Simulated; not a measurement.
**MoS2/MoSSe (van der Waals superlattice) (P3m1): a band-gap study from PBEsol to G0W0 at the band limit**

The study climbs from cheap functionals to G0W0 on MoS2/MoSSe (van der Waals superlattice) (P3m1) and then asks what each convergence step is worth.

Method: density functionals, hybrids, G0W0, plane waves, PAW.

The structure was built from a prototype and need not be the compound's stable phase.

### 1. Starting point

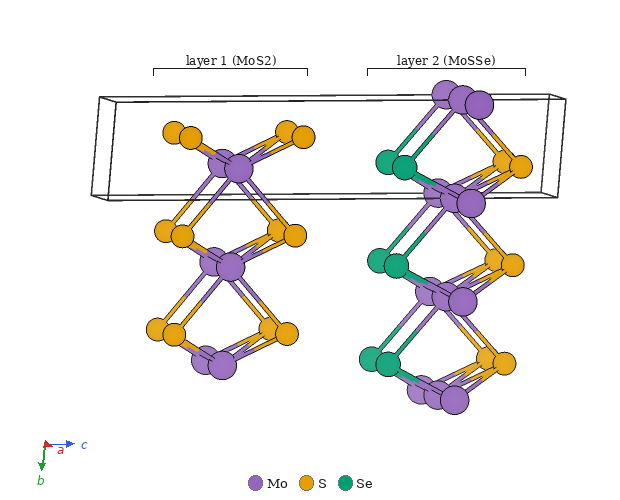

Start, viewed from the side, with the c axis across the page; molybdenum purple, sulfur orange, selenium teal. 2×3×1 cells are drawn. Bonds to atoms that aren't drawn are left out. Some periodic images of atoms are drawn too.

As a file:

```cif
data_structure
_symmetry_space_group_name_H-M 'P3m1'
_symmetry_Int_Tables_number 156
_cell_length_a 3.2188
_cell_length_b 3.2188
_cell_length_c 12.5300
_cell_angle_alpha 90.000
_cell_angle_beta 90.000
_cell_angle_gamma 120.000
_cell_volume 112.42
loop_
_atom_site_label
_atom_site_type_symbol
_atom_site_symmetry_multiplicity
_atom_site_Wyckoff_symbol
_atom_site_fract_x
_atom_site_fract_y
_atom_site_fract_z
_atom_site_occupancy
Mo1 Mo 1 b 0.33333 0.66667 0.24900 1
S1 S 1 c 0.66667 0.33333 0.37430 1
S2 S 1 c 0.66667 0.33333 0.12370 1
Mo2 Mo 1 a 0.00000 0.00000 0.74701 1
S3 S 1 b 0.33333 0.66667 0.87630 1
Se1 Se 1 b 0.33333 0.66667 0.61772 1
```

The start is a generated structure, not a measured one.

### 2. Relaxing the structure

A relaxation at this level of theory: leftover forces would pass straight into the levels.

This step: DFT, PBEsol-D3(BJ), plane waves, PAW; PAW set soft_1.

Input file input.yaml:

```yaml
crystal:
  lattice:
    - [3.21875, 0.0, 0.0]
    - [-1.609375, 2.7875192684, 0.0]
    - [0.0, 0.0, 12.5300000031]
  atoms:
    - { symbol: Mo, position: [0.3333333333, 0.6666666667, 0.2490023944] }
    - { symbol: S, position: [0.6666666667, 0.3333333333, 0.3743016761] }
    - { symbol: S, position: [0.6666666667, 0.3333333333, 0.1237031125] }
    - { symbol: Mo, position: [0.0, 0.0, 0.7470071826] }
    - { symbol: S, position: [0.3333333333, 0.6666666667, 0.8762968875] }
    - { symbol: Se, position: [0.3333333333, 0.6666666667, 0.6177174779] }
kpoints:
  mp_grid: { grid: [9, 9, 2] }
hamiltonian:
  xc: pbesol
  dispersion: d3bj
  pseudopotentials: { kind: paw, paw: { folder: soft_1 }, xc_functional: pbe }
scf:
  occupations: { method: fermi_dirac, width: 0.02 }
relax:
  f_tol: 0.01
  max_steps: 100
  cell: {}
output:
  write_density: true
  write_potential: true
  elf: true
  volumetric_format: npy
```

Run with:

```bash
$ dft run input.yaml --threads 2 --pin off --max-ram 92160MiB --backend cuda --events-out ev --progress --plain --runs-dir out --devices 1 --max-vram 13GiB
```

Numbers of over 12 decimals in the logs are rounded to 6 here.

What it wrote:

```text
GPUs: using 1 of 1 available (devices: 1).
Engine: dft, x86_64-unknown-linux-gnu
Pseudopotentials: kind: paw
Pseudopotential: Mo, paw, valence charge 14, recommended cutoff 420 eV (normal), soft_1/Mo.paw
Pseudopotential: S, paw, valence charge 6, recommended cutoff 420 eV (normal), soft_1/S.paw
Pseudopotential: Se, paw, valence charge 16, recommended cutoff 420 eV (normal), soft_1/Se.paw
Functional definition: PBEsol
  exchange = pbesol_x
  correlation = pbesol_c
device memory: the entry about to start is reckoned to put 1.5 GiB on a device that reports 48.8 GiB free (of which the cap on the GPU budget leaves the run 13.0 GiB)
GPU FFT provider: cuFFT
GPU libraries: cuBLAS 13.8.2, cuFFT 12.4.0, cuSOLVER 12.3.4
Crystal: 6 atoms, lattice volume = 112.423 Å³
Basis set: ecut = 420 eV, 2237 PW (Γ), exchange–correlation on 48×48×180 points (8 copies of the dense FFT grid, shifted against one another)
Bands: 38, of which v1, the nominal top of the filled ones, is band 31 counted from 1 (30 counted from 0)
Symmetry: 6 space group operations
Space group: P3m1 (ITA 156), of the structure as read, at distance tolerance 4.8e-5 Å
k-points: 24 of 162 (time reversal used)
Non-local potential: Mo, projectors of the file, l = 0: 3, l = 1: 2, l = 2: 2, l = 3: 1
Non-local potential: S, projectors of the file, l = 0: 2, l = 1: 2, l = 2: 1
Non-local potential: Se, projectors of the file, l = 0: 2, l = 1: 2, l = 2: 3, l = 3: 1
PAW form: soft (Blöchl's): semilocal exchange-correlation on the pseudo side does not see the compensation charge
PAW frozen core: Mo, regenerated for the run's functional, and the local potential with it (the file was generated under x = pbe(κ = 0.804, μ = 0.219515), c = pbe(β = 0.066725))
PAW frozen core: S, regenerated for the run's functional, and the local potential with it (the file was generated under x = pbe(κ = 0.804, μ = 0.219515), c = pbe(β = 0.066725))
PAW frozen core: Se, regenerated for the run's functional, and the local potential with it (the file was generated under x = pbe(κ = 0.804, μ = 0.219515), c = pbe(β = 0.066725))
PAW one-centre angular grid: Mo, 590 points (default); XC on 64 Gauss nodes
PAW one-centre angular grid: S, 110 points (default); XC on 64 Gauss nodes
PAW one-centre angular grid: Se, 590 points (default); XC on 64 Gauss nodes
Initial density: superposition of atomic densities (chi_scale 0.1, normalization cell), built separately for each of the 2 bonded fragments (scf.initial_density.interfragment_charge_transfer: auto; true builds it for the cell as a whole; a typed value also counts as a typed key of the start: scf.initial_density.chi_scale says what that changes, if anything)
Initial wavefunctions: pseudopotential atomic-orbital guess
[...]
SCF converged after 6 iterations
Free energy (F): -17881.719044 eV
Harris-Foulkes:  -17881.719044 eV  (|F-HF|=3.64e-12)
Internal energy: -17881.719044 eV  (E = F + TS)
E sigma→0 (E₀):  -17881.719044 eV
Entropy (-TS):   -0.000000 eV (-0.000 meV/atom)
Fermi energy:    13.286516 eV
--- Per-component energies (eV) ---
  E_band       = -568.136688
  E_kinetic    = 1279.737781
  E_local      = -6610.454462  (includes V_loc(G=0)·N_el)
  E_nonlocal   = 51.624978
  E_hartree    = 3016.091494
  E_xc         = -702.892410
  E_vxc        = -781.691877  (∫ρ·V_xc dr)
  E_paw        = -10171.577303  (= ΣΔE_a)
  E_vpaw       = -539.535831  (= ΣTr[D̂ρ^β])
  E_aug_tail   = -0.000277  (compensation charges beyond the density's cutoff)
  E_ewald      = -4743.341228
  E_disp       = -2.520518  (pairwise vdW)
  E_core_change = 1.612900  (= ΣΔE_core)
  E_smearing   = -0.000000  (= −TS)
  E_closure    = 0.000000  (closes the sum)
  Σ components = -17881.719044   (vs F -17881.719044, Δ=0.00e0)
--- Forces (eV/Å), atoms counted from 1 ---
  atom   1  Mo     0.00000000     0.00000000    -0.00040213
  atom   2  S      0.00000000     0.00000000     0.00140247
  atom   3  S      0.00000000     0.00000000    -0.00113081
  atom   4  Mo    -0.00000000    -0.00000000    -0.00144026
  atom   5  S      0.00000000     0.00000000     0.00186732
  atom   6  Se     0.00000000     0.00000000    -0.00029770
  max |Σ_I F_I| component: 1.11e-6 eV/Å
--- Stress (GPa, compression-positive) ---
       -0.002900       0.000000       0.000000
        0.000000      -0.002900       0.000000
        0.000000       0.000000      -0.006711
  P = ⅓ Tr σ = -0.0042 GPa (-0.042 kbar)
--- Band table (eV; the first three rows and the last of 24) ---
  k-point 0: bands = [... 27 lower, 11.2214, 11.3090, 12.0908, 13.0439, 14.7156, 14.7156, 14.9690, 14.9690, ... 3 higher]
  k-point 1: bands = [... 27 lower, 11.2200, 11.2200, 12.5354, 12.9571, 14.7256, 14.7256, 14.9333, 14.9333, ... 3 higher]
  k-point 2: bands = [... 27 lower, 10.9802, 11.3586, 12.1027, 12.5771, 14.6084, 14.6783, 14.7374, 15.0239, ... 3 higher]
  k-point 23: bands = [... 27 lower, 9.7037, 9.9642, 11.8798, 12.3363, 13.6629, 14.1289, 14.6543, 14.7990, ... 3 higher]
--- Relaxed structure (6 steps of the walk, 6 accepted, 1 SCFs on fresh bases) ---
  F+E_penalty+E_count = -17881.71904438 eV   max|allowed force component| = 1.868e-3 eV/Å   (the final SCF, on the basis selected at the relaxed cell)
  cell:  # Å, volume = 100.8706 Å³
    - [3.144473, 0, 0]
    - [-1.572237, 2.723194, 0]
    - [0, 0, 11.779807]
  atoms:
    - { symbol: Mo, position: [0.333333, 0.666667, 0.244122] }
    - { symbol: S, position: [0.666667, 0.333333, 0.375572] }
    - { symbol: S, position: [0.666667, 0.333333, 0.112396] }
    - { symbol: Mo, position: [-1.850371707681668e-17, -3.3923481307901146e-17, 0.756990] }
    - { symbol: S, position: [0.333333, 0.666667, 0.887305] }
    - { symbol: Se, position: [0.333333, 0.666667, 0.611643] }
```

Elapsed: 12 s, on 1 × NVIDIA H100 80GB HBM3 (shared by 6 runs) with 2 threads of AMD EPYC 7R13 (Zen 3), shared host; peak memory 1 GiB.

Step by step:

```tsv
step	energy less that of the first step (eV)	largest force component (eV/Å)	pressure (GPa)	volume (Å³)
1	0.0000	2.4646	-7.44	112.42
2	-0.1914	0.7032	4.49	97.04
3	-0.3382	0.1155	-0.90	102.21
4	-0.3404	0.0739	-0.66	101.95
5	-0.3450	0.0160	-0.05	100.92
6	-0.3450	0.0015	0.00	100.87
7*	-0.3431	0.0019	0.00	100.87
```

Relaxation steps marked * repeat the geometry before them on a plane-wave basis chosen anew for their cell, so energy and pressure can jump there.

Forces are held to the 6 operations that the run works with; a distortion that breaks them can't arise in this run.

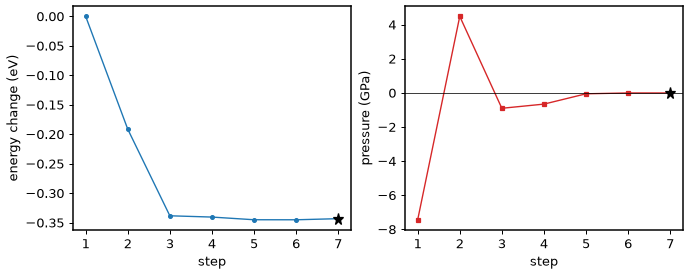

Energy and pressure along the relaxation. Stars mark steps on a basis chosen anew.

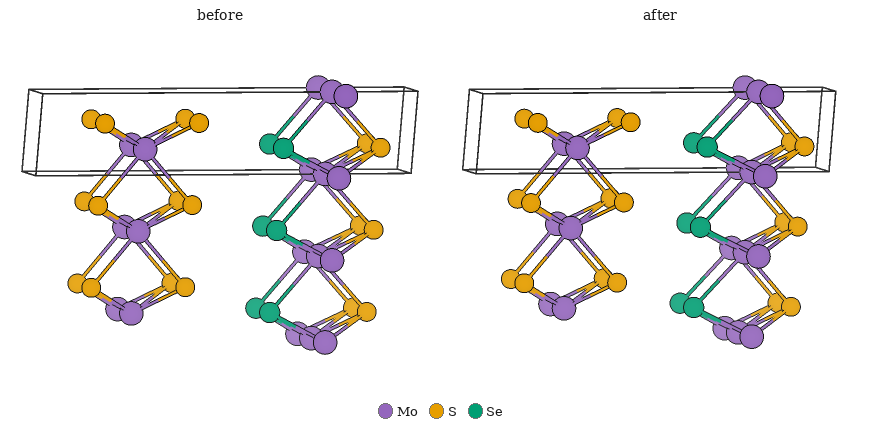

Before and after, at one scale. Bonds to atoms that aren't drawn are left out.

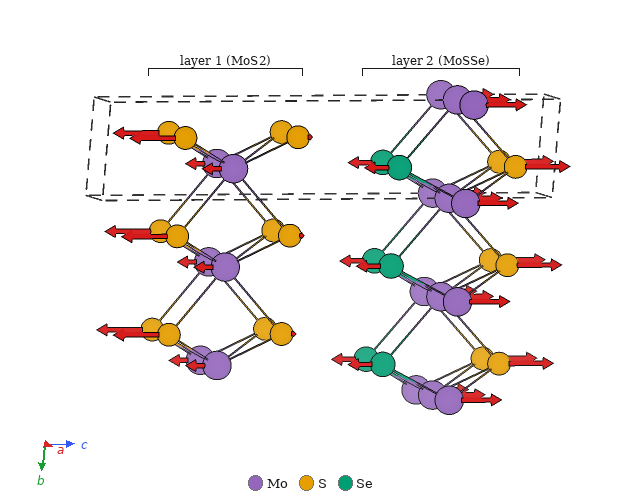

Displacements in the relaxation, exaggerated, measured against the changing cell; the longest in the cell stands for 0.13 Å. Bonds to atoms that aren't drawn are left out. 2×3×1 cells are drawn. Some periodic images of atoms are drawn too.

```tsv
conventional cell, symmetrised	before	after	change
a (Å)	3.219	3.144	-2.3 %
b (Å)	3.219	3.144	-2.3 %
c (Å)	12.530	11.780	-6.0 %
volume (Å³/atom)	18.74	16.81	-10.3 %
```

The atoms that moved most (Å, as changes of fractional coordinates times the final cell):

```tsv
atom	dx	dy	dz	length
S3	0.000	0.000	-0.133	0.133
S5	0.000	0.000	0.130	0.130
Mo4	0.000	0.000	0.118	0.118
Se6	0.000	0.000	-0.072	0.072
Mo1	0.000	0.000	-0.057	0.057
S2	0.000	0.000	0.015	0.015
```

The relaxed structure:

```xyz
6
Lattice="3.1445 0.0000 0.0000 -1.5722 2.7232 0.0000 0.0000 0.0000 11.7798" Properties=species:S:1:pos:R:3 pbc="T T T"
Mo    0.0000    1.8155    2.8757
S     1.5722    0.9077    4.4242
S     1.5722    0.9077    1.3240
Mo    0.0000    0.0000    8.9172
S     0.0000    1.8155   10.4523
Se    0.0000    1.8155    7.2050
```

### 3. PBEsol bands

The cheap functional maps the bands first; the places of the edges decide which points the dearer methods must see.

This step: DFT, PBEsol, plane waves, PAW; PAW set soft_1.

Input file input.yaml:

```yaml
crystal:
  lattice:
    - [3.1444730757, 0.0, 0.0]
    - [-1.5722365378, 2.7231935651, 0.0]
    - [0.0, 0.0, 11.7798069796]
  atoms:
    - { symbol: Mo, position: [0.3333333333, 0.6666666667, 0.244121805] }
    - { symbol: S, position: [0.6666666667, 0.3333333333, 0.375572156] }
    - { symbol: S, position: [0.6666666667, 0.3333333333, 0.1123964636] }
    - { symbol: Mo, position: [0.0, 0.0, 0.7569898928] }
    - { symbol: S, position: [0.3333333333, 0.6666666667, 0.8873050472] }
    - { symbol: Se, position: [0.3333333333, 0.6666666667, 0.6116433664] }
kpoints:
  mp_grid: { grid: [12, 12, 2] }
  band_path:
    path:
      - [[0.0, 0.0, 0.0], [0.5, 0.0, 0.0], [0.33333333, 0.33333333, 0.0], [0.0, 0.0, 0.0], [0.0, 0.0, 0.5], [0.5, 0.0, 0.5], [0.33333333, 0.33333333, 0.5], [0.0, 0.0, 0.5]]
      - [[0.5, 0.0, 0.5], [0.5, 0.0, 0.0]]
      - [[0.33333333, 0.33333333, 0.5], [0.33333333, 0.33333333, 0.0]]
    npoints: 10
hamiltonian:
  xc: pbesol
  pseudopotentials: { kind: paw, paw: { folder: soft_1 }, xc_functional: pbe }
scf:
  occupations: { method: fermi_dirac, width: 0.02 }
  n_extra_bands: 6
output:
  eigenvalues: true
  forces: true
  stress: true
  write_density: true
  write_potential: true
  elf: true
  volumetric_format: npy
```

What it wrote:

```text
[...]
GPUs: using 1 of 1 available (devices: 1).
[...]
GPU FFT provider: cuFFT
GPU libraries: cuBLAS 13.8.2, cuFFT 12.4.0, cuSOLVER 12.3.4
Crystal: 6 atoms, lattice volume = 100.871 Å³
Basis set: ecut = 420 eV, 1971 PW (Γ), exchange–correlation on 48×48×160 points (8 copies of the dense FFT grid, shifted against one another)
Bands: 37, of which v1, the nominal top of the filled ones, is band 31 counted from 1 (30 counted from 0)
Symmetry: 6 space group operations
[...]
k-points: 38 of 288 (time reversal used)
[...]
GPU buffer pool allocated for 46080 grid points (all kernels)
[...]
SCF iter   1: F=—  HF=-17880.998231 eV  |F-HF|=—  |Δ(HF+E_count)|=         —  Δρ=5.71e-2  dr2=6.99e0  ethr=3.10e-3  ⟨swp⟩=9.2  Hψ=6968  notcnv=0
[...]
SCF iter   9: F=-17879.198641 eV  HF=-17879.198641 eV  |F-HF|=1.87e-9  |Δ(HF+E_count)|=   1.23e-7  Δρ=3.41e-6  dr2=1.06e-8  ethr=1.61e-10  ⟨swp⟩=17.2  Hψ=11376  notcnv=0
SCF 1 converged in 9 iterations: F = -17879.198641 eV  dr2 = 1.06e-8
[...]
NSCF: frozen V_eff on 93 k-points
SCF converged after 9 iterations
Free energy (F): -17879.198641 eV
[...]
Internal energy: -17879.198640 eV  (E = F + TS)
E sigma→0 (E₀):  -17879.198640 eV
Entropy (-TS):   -0.000000 eV (-0.000 meV/atom)
Fermi energy:    13.256518 eV
[...]
--- Forces (eV/Å), atoms counted from 1 ---
  atom   1  Mo     0.00000000     0.00000000     0.00209747
  atom   2  S      0.00000000    -0.00000000    -0.01379948
  atom   3  S      0.00000000     0.00000000     0.01432345
  atom   4  Mo    -0.00000000     0.00000000    -0.00630920
  atom   5  S      0.00000000     0.00000000    -0.01244163
  atom   6  Se     0.00000000     0.00000000     0.01607930
  max |Σ_I F_I| component: 5.01e-5 eV/Å
--- Stress (GPa, compression-positive) ---
        4.093869      -0.000000      -0.000000
       -0.000000       4.093869       0.000000
       -0.000000       0.000000       4.199506
  P = ⅓ Tr σ = 4.1291 GPa (41.291 kbar)
--- Band table (eV; the first three rows and the last of 38) ---
  k-point 0: bands = [... 27 lower, 11.2215, 11.3091, 12.0908, 13.0439, 14.7156, 14.7156, 14.9689, 14.9689, ... 2 higher]
  k-point 1: bands = [... 27 lower, 11.2201, 11.2201, 12.5354, 12.9572, 14.7255, 14.7255, 14.9332, 14.9332, ... 2 higher]
  k-point 2: bands = [... 27 lower, 11.0724, 11.3459, 12.1465, 12.7702, 14.6320, 14.8217, 14.8312, 14.9005, ... 2 higher]
  k-point 37: bands = [... 27 lower, 9.7036, 9.9643, 11.8797, 12.3363, 13.6629, 14.1291, 14.6543, 14.7990, ... 2 higher]
```

Elapsed: 5.5 s, on 1 × NVIDIA H100 80GB HBM3 (shared by 6 runs) with 2 threads; peak memory 0.99 GiB; 6.7 s of CPU time.

This step gave:

| Property | Result |
| --- | --- |
| pressure | 4.129 GPa |
| filled bands | 31 |
| gap | 0.4365 eV |
| valence top at | Γ |
| conduction bottom at | k = (0.200, 0.200, 0.000) |
| least direct gap | 1.327 eV |

The gap is indirect, with the least direct gap 0.89 eV higher. The pressure of 4 GPa says that this functional would expand the cell; it is kept.

Electronic bands along the path, in eV, zero at the top of the highest nominally filled band:

```tsv
point	band 28	band 29	band 30	band 31	band 32	band 33	band 34	band 35
Γ	-1.82	-1.73	-0.95	0.00	1.67	1.67	1.93	1.93
M	-2.18	-1.92	-1.47	-1.29	1.23	1.68	1.68	2.11
K	-3.49	-2.75	-1.19	-0.76	0.62	1.13	1.84	2.02
Γ	-1.82	-1.73	-0.95	0.00	1.67	1.67	1.93	1.93
A	-1.82	-1.82	-0.51	-0.09	1.68	1.68	1.89	1.89
L	-2.12	-1.78	-1.51	-1.34	1.22	1.64	1.67	2.06
H	-3.34	-3.08	-1.16	-0.71	0.62	1.09	1.61	1.76
A	-1.82	-1.82	-0.51	-0.09	1.68	1.68	1.89	1.89
jump to L	-2.12	-1.78	-1.51	-1.34	1.22	1.64	1.67	2.06
M	-2.18	-1.92	-1.47	-1.29	1.23	1.68	1.68	2.11
jump to H	-3.34	-3.08	-1.16	-0.71	0.62	1.09	1.61	1.76
K	-3.49	-2.75	-1.19	-0.76	0.62	1.13	1.84	2.02
```

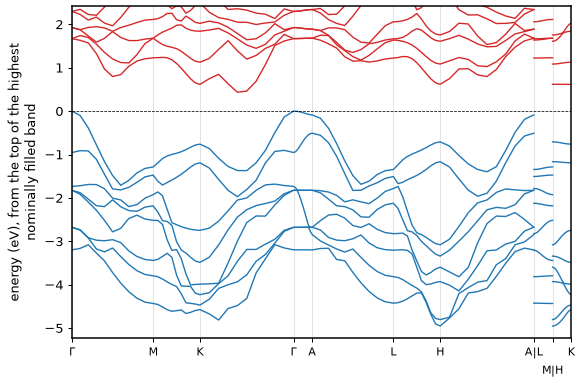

Electronic bands along the path; lines of filled and empty bands in two colours.

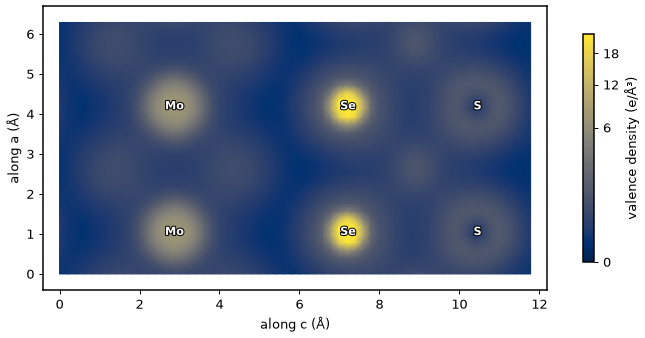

Valence density in the ca plane at fractional y = 0.667, with atoms of Mo and S and Se within 0.2 Å of it. It is the smooth field of the valence electrons, not physical close to the nuclei. The colour scale is stretched toward low values.

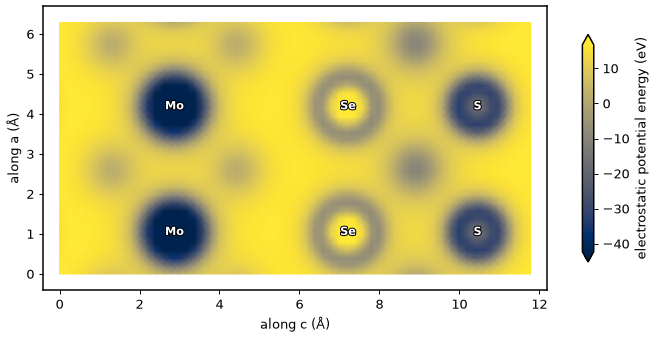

Electrostatic potential energy in the ca plane at fractional y = 0.667, with atoms of Mo and S and Se within 0.2 Å of it. With pseudopotentials it is smooth inside the atoms' cores, unlike the true potential.

### 4. PBEsol+SOC

Spin-orbit coupling can split or shift the edges; a non-collinear run measures by how much.

This step: DFT, PBEsol with spin-orbit coupling, plane waves, PAW; PAW set soft_1.

input.yaml, the sections that differ from step 3:

```yaml
kpoints:
  mp_grid: { grid: [12, 12, 2] }
  band_path:
    path:
      - [0.0, 0.0, 0.0]
      - [0.5, 0.0, 0.0]
      - [0.33333333, 0.33333333, 0.0]
      - [0.0, 0.0, 0.5]
      - [0.5, 0.0, 0.5]
      - [0.33333333, 0.33333333, 0.5]
      - [0.199999998, 0.199999998, 0.0]
    npoints: 1
hamiltonian:
  xc: pbesol
  pseudopotentials: { kind: paw_fr, paw: { folder: soft_1 }, xc_functional: pbe }
scf:
  occupations: { method: fermi_dirac, width: 0.02 }
  n_extra_bands: 12
magnetization:
  noncollinear: true
  spin_orbit: true
# crystal, output: as in step 3
```

What it wrote:

```text
[...]
GPUs: using 1 of 1 available (devices: 1).
[...]
non-collinear run that drives no moment, with spin-orbit: no starting moment large enough to seed its density (crystal.atoms[].spin), no starting occupations that ask for one, no magnetisation constraint and no magnetic field, so the semilocal B_xc is pinned to zero
[...]
k-point 1: bands = [... 58 lower, 12.5413, 12.5413, 12.9603, 12.9603, 14.6846, 14.6846, 14.7627, 14.7627, ... 8 higher]
  k-point 2: bands = [... 58 lower, 12.1252, 12.1681, 12.7728, 12.7767, 14.6189, 14.6298, 14.8073, 14.8184, ... 8 higher]
  k-point 37: bands = [... 58 lower, 11.8095, 11.9532, 12.2564, 12.4221, 13.6605, 13.6620, 14.1221, 14.1295, ... 8 higher]
[key lines of the parts left out:]
SCF converged after 11 iterations
Magnetization: |M| = 0.0000 μB,  M = (+0.0000, +0.0000, +0.0000) μB
Free energy (F): -17881.661742 eV
Fermi energy:    13.257287 eV
P = ⅓ Tr σ = 4.1383 GPa (41.383 kbar)
```

It took 12 s on 1 × NVIDIA H100 80GB HBM3 (shared by 6 runs) with 2 threads; peak memory 1.2 GiB.

This step gave:

| Item | Value |
| --- | --- |
| pressure | 4.138 GPa |
| gap | 0.4063 eV |
| valence top at | Γ |
| conduction bottom at | k = (0.200, 0.200, 0.000) |
| least direct gap | 1.238 eV |

The gap stands −0.03 eV against PBEsol.

(Part 1 of 2 ends here.)

[Paths, hosts, dates, memory and timing lines, banners, echoed tables and standing remarks are left out of the program output.]

[Logs are printed without paths, hosts, clocks, repeated set-up lines and the standing remarks that a program may print on its own settings, such as how far it seeks lower states.]

[Runs of the session that timed out or met a known fault of the program may be left out.]

[Cells called generated may have been cut or substituted from an entry of the Crystallography Open Database or the Materials Project.]

[Hosts, paths, dates, database ids (printed as entryN), source tags and the programs' standing remarks are cut or masked in the printed files.]
